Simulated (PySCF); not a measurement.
Run report: Gd⁺, atomic calculation

- system: Gd⁺, configuration 1s2 2s2 2p6 3s2 3p6 3d10 4s2 4p6 4d10 4f6 5s2 5p6 5d2 6s1, multiplicity 10.
- method: unrestricted PW91, cc-pVTZ-X2C, spin-free X2C-1e, Gaussian nucleus (PySCF)

**The input**
```python
from pyscf import gto, scf, dft, mp, cc
import basis_set_exchange as bse
mol = gto.M(atom="Gd 0 0 0", charge=1, spin=9, symmetry="D2h",
            basis=gto.basis.parse(bse.get_basis("cc-pVTZ-X2C", elements=["Gd"], fmt="nwchem", header=False)),
            nucmod="G")
mf = dft.UKS(mol, xc="PW91,PW91").sfx2c1e()
mf.irrep_nelec = {'Ag': (11, 9), 'B1g': (3, 2), 'B2g': (2, 2), 'B3g': (2, 2), 'Au': (1, 0), 'B1u': (5, 4), 'B2u': (6, 4), 'B3u': (6, 4)}
mf.kernel()
```

The script is an equivalent of what the driver set up; the driver started from orbitals of its own, so the log can be shorter than this script's would be, and it computed the properties (radii, ⟨L²⟩, response) afterwards. It held the occupations shell by shell, which the script's counts by irreducible representation don't always enforce.

Launched within a batch (the task file carries these settings):
```bash
OMP_NUM_THREADS=1 python <driver script> TASK.json OUT
```

**Log (extracts)**
```
damping factor = 0
level_shift factor = 0
DIIS = <class 'pyscf.scf.diis.CDIIS'>
diis_start_cycle = 1
diis_space = 10
diis_damp = 0
SCF conv_tol = 1e-09
SCF conv_tol_grad = None
number electrons alpha = 36  beta = 27
XC functionals = PW91,PW91
    J. P. Perdew. In P. Ziesche and H. Eschrig, editors, Proceedings of the 75. WE-Heraeus-Seminar and 21st Annual International Symposium on Electronic Structure of Solids, 11. Berlin, 1991. Akademie Verlag.
    J. P. Perdew, J. A. Chevary, S. H. Vosko, K. A. Jackson, M. R. Pederson, D. J. Singh, and C. Fiolhais.,  Phys. Rev. B 46, 6671 (1992)
    J. P. Perdew, J. A. Chevary, S. H. Vosko, K. A. Jackson, M. R. Pederson, D. J. Singh, and C. Fiolhais.,  Phys. Rev. B 48, 4978 (1993)
    J. P. Perdew. In P. Ziesche and H. Eschrig, editors, Proceedings of the 75. WE-Heraeus-Seminar and 21st Annual International Symposium on Electronic Structure of Solids, 11. Berlin, 1991. Akademie Verlag.
    J. P. Perdew, J. A. Chevary, S. H. Vosko, K. A. Jackson, M. R. Pederson, D. J. Singh, and C. Fiolhais.,  Phys. Rev. B 46, 6671 (1992)
    J. P. Perdew, J. A. Chevary, S. H. Vosko, K. A. Jackson, M. R. Pederson, D. J. Singh, and C. Fiolhais.,  Phys. Rev. B 48, 4978 (1993)
cycle= 1 E= -11271.237592372  delta_E= -0.029  |g|= 0.136  |ddm|= 0.352
cycle= 2 E= -11271.236080732  delta_E= 0.00151  |g|= 0.184  |ddm|= 0.07
cycle= 3 E= -11271.2391414953  delta_E= -0.00306  |g|= 0.00477  |ddm|= 0.0485
cycle= 4 E= -11271.2391455242  delta_E= -4.03e-06  |g|= 0.00132  |ddm|= 0.00413
cycle= 5 E= -11271.2391459679  delta_E= -4.44e-07  |g|= 3.77e-05  |ddm|= 0.000928
cycle= 6 E= -11271.2391459682  delta_E= -2.91e-10  |g|= 1.42e-05  |ddm|= 5.1e-05
converged SCF energy = -11271.2391459682  <S^2> = 24.751349  2S+1 = 10.00027
```

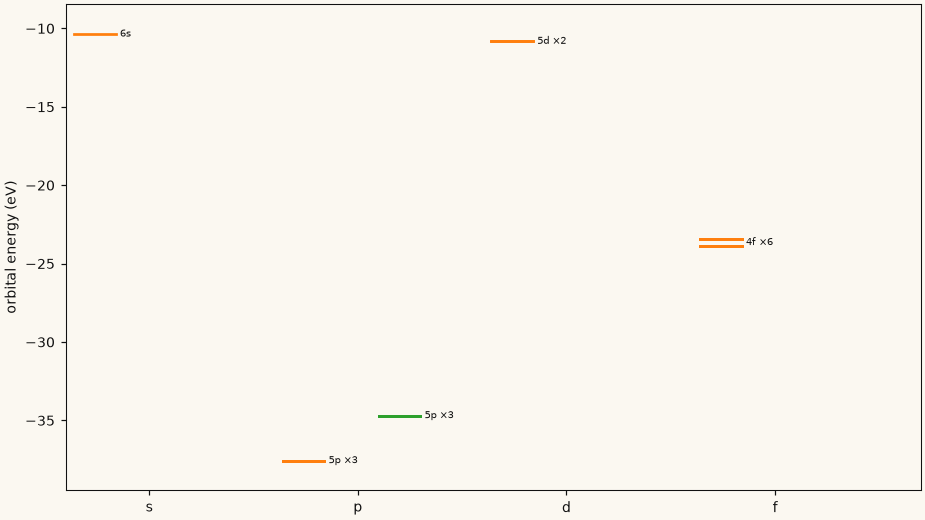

*Orbital energies of the mean field, from the top down to −37.6 eV, by angular momentum, α spin at the left of each column and β at the right; ×n counts the orbitals under one label. Empty levels that the record names by l alone aren't drawn.*

The highest filled orbital is 6s α at −10.4 eV, the lowest empty one f α at −23.2 eV.

**Summary**

- outcome: converged
- total energy: −11271.2391 hartree
- ⟨S²⟩: 24.751
- ⟨L²⟩: 24.03
- SCF iterations: 6
- hardware: 1 thread of Arm Neoverse N1, 77 GiB of memory available, shared host
- wall time: 12 s

**Notes**

The driver held the occupations shell by shell, and empty f levels lie below the filled 6s. This is not the ground configuration of the species. ⟨L²⟩ departs from that of the intended term, so the determinant mixes terms.
